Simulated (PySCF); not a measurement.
**C₆H₁₁ClOSi₂: density, localisation and related maps**

Input file:

```
{"job": {"kind": "nmr", "xc": "PBE0", "basis": "pcSseg-1"}, "charge": 0, "multiplicity": 1}
C      3.483139     0.342094    -0.914500
C      2.669843     0.112266    -0.067499
C      1.666977    -0.161167     0.944362
C      0.928356    -1.465701     0.605347
C      0.079943    -1.236105    -0.650134
Si    -0.543646     0.551014    -0.453322
Cl    -0.344472     1.681327    -2.110761
O     -2.082701     0.652721     0.035059
Si    -3.707187     0.672179    -0.088264
C      0.631615     0.977674     0.977968
H      4.203415     0.542533    -1.650147
H      2.174109    -0.253798     1.912199
H      1.638139    -2.283050     0.463863
H      0.276506    -1.719286     1.444039
H     -0.705553    -1.985793    -0.724333
H      0.709172    -1.336156    -1.534457
H     -4.064955     1.494239    -1.240189
H     -4.130162     1.247607     1.184351
H     -4.122846    -0.718824    -0.260890
H      1.128390     1.942809     0.897854
H      0.102996     0.960359     1.931349
```

Run with:

```sh
OMP_NUM_THREADS=1 python probes_run.py task.json out
```

Geometry: GFN2-xTB.

Method: PBE0/pcSseg-1, SCF density, gas phase, non-relativistic in PySCF.

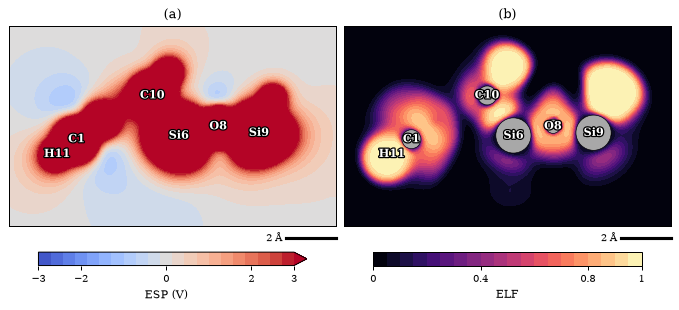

Figure 1. (a) electrostatic potential; (b) electron localisation function on the plane of atoms O8, Si6 and C10. Grey discs cover the atomic cores in the ELF map.

> Describe what can be read from this map.

- The section cuts through C, Si, O and H sites.
- Si–O (1.62 Å): the ELF peaks at about 0.85 between the atoms (a short, strongly polar bond).
- C–Si (1.90 Å): the ELF peaks at about 0.95 between the atoms: a covalent bond.
- C–H (1.05 Å): the ELF climbs to about 1 towards the hydrogen, as it does in any bond to H (a covalent bond by its length).
- The ELF also peaks beside O8, away from the bonds: lone-pair regions.
- In this plane, outside the dense part of the molecule, the potential is most negative (−1.0 V) near C1.

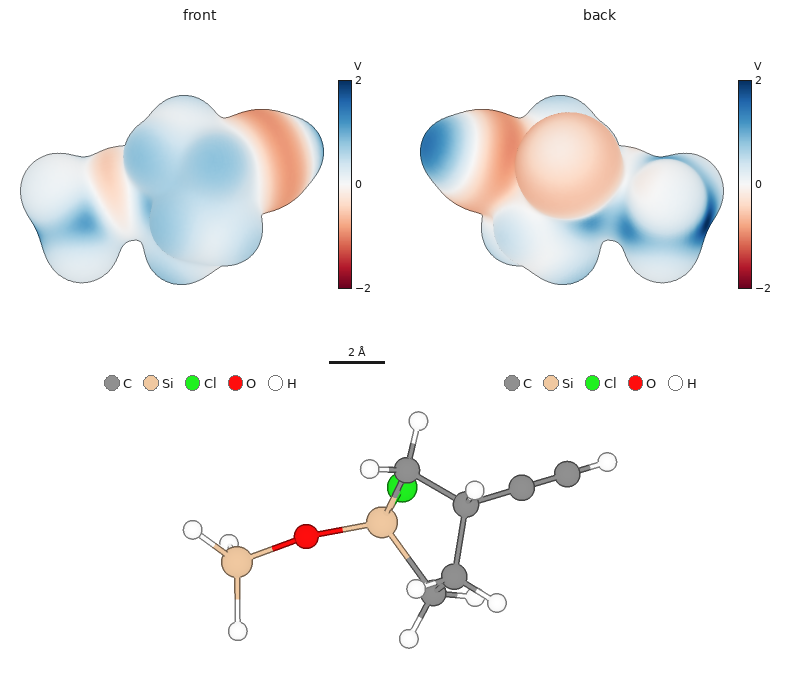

Figure 2. The molecular electrostatic potential painted on the density surface at 0.002 e/bohr³, seen from the front and from behind; the colour scale runs from red (negative) to blue (positive). The bare structure is drawn below in the same view.

> Where is the surface potential most negative and most positive?

The most negative region (about −0.9 V) lies over C1, C2 and Cl7, the most positive (about +1.7 V) over Si9.

> How polar is the molecule by this calculation?

Its dipole moment is 1.80 D.

The PBE0/pcSseg-1 NMR shielding run behind this (21 atoms in its input) took 76 s of wall time on one thread of Intel Xeon Platinum 8488C, with a peak memory of 1.1 GiB. The host was shared with other jobs, which can slow a run.
